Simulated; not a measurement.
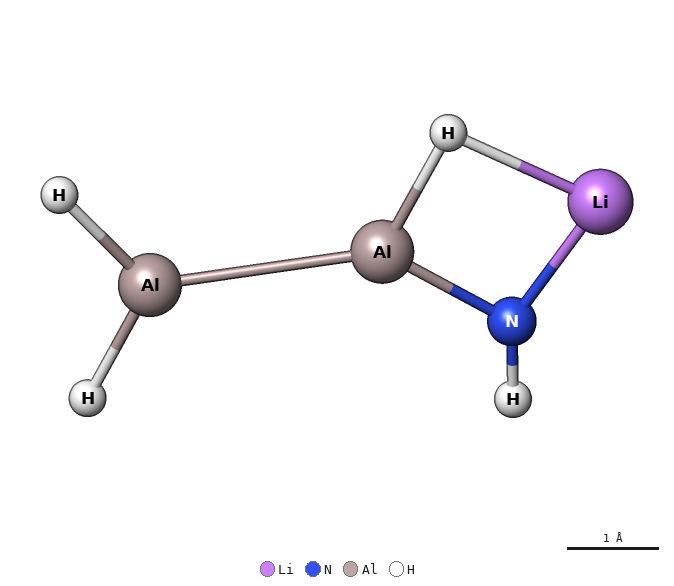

The picture shows a molecular structure as a ball-and-stick model. Every bond is drawn as one stick, whatever its order.

Computed geometry: PBE0-D4/def2-TZVP optimisation. No frequency run is at hand to confirm it as a minimum.

Which formula does it have?

Al₂H₄LiN, 8 atoms: 2 aluminium, 4 hydrogen, 1 lithium and 1 nitrogen.

How many bonds of each kind are drawn?

3 Al–H, 1 Li–N, 1 Al–N, 1 N–H, 1 Al–Al, 1 Li–H. Sticks follow a distance rule.

The parts below concern this one geometry. Atoms keep their numbers from picture to picture.

Geometry

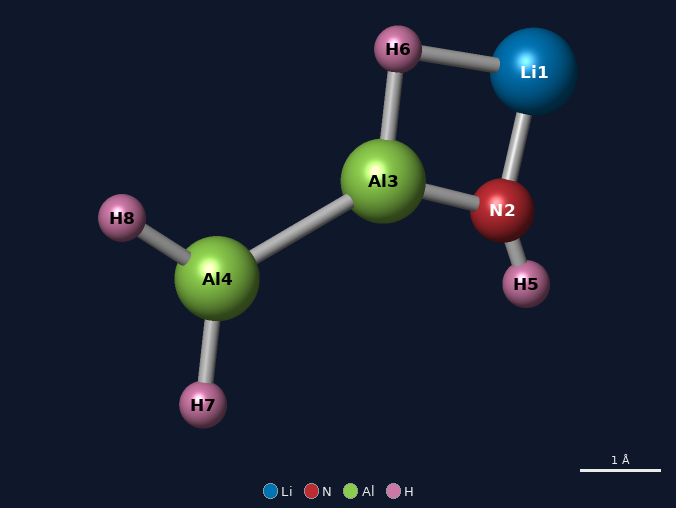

Numbered structure. No frequency run is at hand to confirm it as a minimum.

What is the geometry at Al4?

Al4 has 3 neighbours (Al3 at 2.59, H7 at 1.60, H8 at 1.60 Å); the arrangement is trigonal planar.

What is the geometry at Li1?

Li1 has 2 neighbours (N2 at 1.79, H6 at 1.96 Å); the arrangement is bent.

What is the geometry at Al3?

Al3 has 3 neighbours (N2 at 1.74, Al4 at 2.59, H6 at 1.67 Å); the arrangement is trigonal planar.

What is the dihedral angle N2–Li1–H6–Al3?

0° in size, that is syn (eclipsed).

Dipole moment

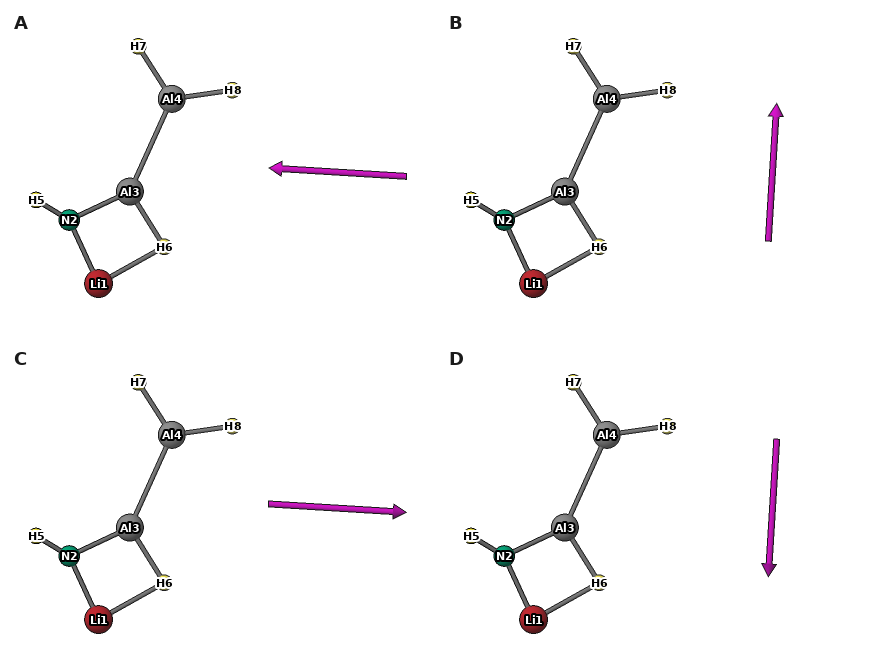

The same molecule four times, each with an arrow. No frequency run is at hand to confirm it as a minimum. Method: RKS PBE0-D4/def2-TZVP.

Which arrow points along the dipole moment, from the negative to the positive end?

D. The dipole moment is 3.88 D; it points from the side of H7 to the side of Li1 (the outermost atoms at the two ends).

Electronic properties

No frequency run is at hand to confirm it as a minimum. Level of theory: RKS PBE0-D4/def2-TZVPP.

Computed properties:

- HOMO energy (Kohn–Sham orbital): −6.18 eV
- LUMO energy (Kohn–Sham orbital): −2.15 eV
- HOMO–LUMO gap: 4.03 eV
- dispersion correction: −11.5 kJ/mol

Charges

The questions are on Mulliken charges. No frequency run is at hand to confirm it as a minimum. Properties computed with RKS PBE0-D4/def2-TZVP.

Which atom carries the highest charge (most positive or least negative)?

Li1 (0.68 e).

And the lowest?

N2 (−0.86 e).

List the Mulliken charges.

```json
{"atom": "Li1", "value (e)": "0.68"}
{"atom": "N2", "value (e)": "−0.86"}
{"atom": "Al3", "value (e)": "0.21"}
{"atom": "Al4", "value (e)": "0.22"}
{"atom": "H5", "value (e)": "0.20"}
{"atom": "H6", "value (e)": "−0.25"}
{"atom": "H7", "value (e)": "−0.10"}
{"atom": "H8", "value (e)": "−0.10"}
```

Mulliken values depend strongly on the basis set and can even reverse the polarity of a bond.

Wall times with 8 atoms in the input: PBE0-D4/def2-TZVPP, 3.1 s; PBE0-D4/def2-TZVP relaxation, 38 s. They ran on 2 threads of Arm Neoverse V1. Launch command: `dft run in.yaml --threads 2 --pin off --events-out ev --progress --plain --max-ram 4352MiB`. This isn't a like-for-like benchmark. The hosts were shared, and the program was a development build.
